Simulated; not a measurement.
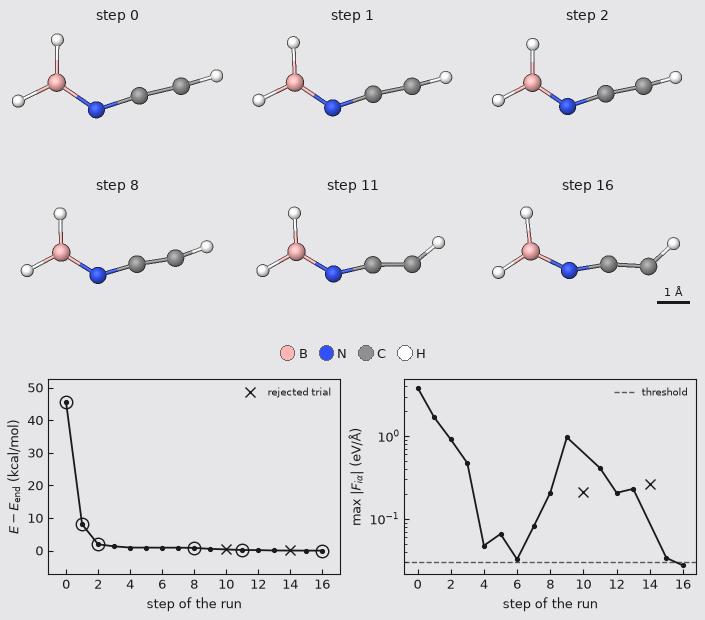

Frames of a relaxation of C2H3BN (charge −1), marked on the history of the run. The picture is a ball-and-stick view, seen face on.



These are results of an electronic-structure code, RKS PBE-D4/def2-SVPD, not measurements. Set-up: force threshold 0.03 eV/Å; at most 250 steps.

Question: What happens along the run?

Answer: The largest move after the best rigid fit is that of an H atom, 0.43 Å. By element the largest moves are H 0.43 Å, C 0.34 Å, N 0.31 Å, B 0.14 Å. Some distances before and after: C–N 1.452 → 1.279 Å, B–N 1.541 → 1.377 Å, B–H 1.373 → 1.242 Å, C–H 1.188 → 1.091 Å. Among the angles between lasting bonds that change: C–C–H 176.8° → 134.3°, B–N–C 127.6° → 144.5°, N–C–C 175.1° → 167.6°. The energy falls by 45.4 kcal/mol in 14 accepted moves (16 points after the start). The largest force component goes from 3.8 to 0.027 eV/Å. The line search rejected the trial steps at points 10, 14 of the run, counted from 0. From step 0 to 1: an H atom moves most (0.20 Å), energy −37.4 kcal/mol. From step 1 to 2: an H atom moves most (0.17 Å), energy −6.11 kcal/mol. From step 2 to 8: a C atom moves most (0.09 Å), energy −1.10 kcal/mol. From step 8 to 11: a C atom moves most (0.20 Å), energy −0.65 kcal/mol. From step 11 to 16: the N atom moves most (0.11 Å), energy −0.19 kcal/mol.

```json
{"step": "0", "E − E(0), kcal/mol": "0.00", "largest force component, eV/Å": "3.8416", "note": ""}
{"step": "1", "E − E(0), kcal/mol": "-37.39", "largest force component, eV/Å": "1.6838", "note": ""}
{"step": "2", "E − E(0), kcal/mol": "-43.50", "largest force component, eV/Å": "0.9093", "note": ""}
{"step": "3", "E − E(0), kcal/mol": "-44.13", "largest force component, eV/Å": "0.4707", "note": ""}
{"step": "4", "E − E(0), kcal/mol": "-44.50", "largest force component, eV/Å": "0.0473", "note": ""}
{"step": "5", "E − E(0), kcal/mol": "-44.52", "largest force component, eV/Å": "0.0655", "note": ""}
{"step": "6", "E − E(0), kcal/mol": "-44.53", "largest force component, eV/Å": "0.0323", "note": ""}
{"step": "7", "E − E(0), kcal/mol": "-44.54", "largest force component, eV/Å": "0.0807", "note": ""}
{"step": "8", "E − E(0), kcal/mol": "-44.60", "largest force component, eV/Å": "0.2063", "note": ""}
{"step": "9", "E − E(0), kcal/mol": "-44.90", "largest force component, eV/Å": "0.9636", "note": ""}
{"step": "10", "E − E(0), kcal/mol": "-44.89", "largest force component, eV/Å": "0.2101", "note": "rejected"}
{"step": "11", "E − E(0), kcal/mol": "-45.25", "largest force component, eV/Å": "0.4097", "note": ""}
{"step": "12", "E − E(0), kcal/mol": "-45.29", "largest force component, eV/Å": "0.2058", "note": ""}
{"step": "13", "E − E(0), kcal/mol": "-45.40", "largest force component, eV/Å": "0.2298", "note": ""}
{"step": "14", "E − E(0), kcal/mol": "-45.38", "largest force component, eV/Å": "0.2613", "note": "rejected"}
{"step": "15", "E − E(0), kcal/mol": "-45.44", "largest force component, eV/Å": "0.0336", "note": ""}
{"step": "16", "E − E(0), kcal/mol": "-45.44", "largest force component, eV/Å": "0.0273", "note": ""}
```

The run behind this (7 atoms in its input) took 27 s of wall time on 2 threads of Arm Neoverse V1. Launch command: `dft run in.yaml --threads 2 --pin off --events-out ev --progress --plain --max-ram 4352MiB`. The host was shared, and the program was a development build.
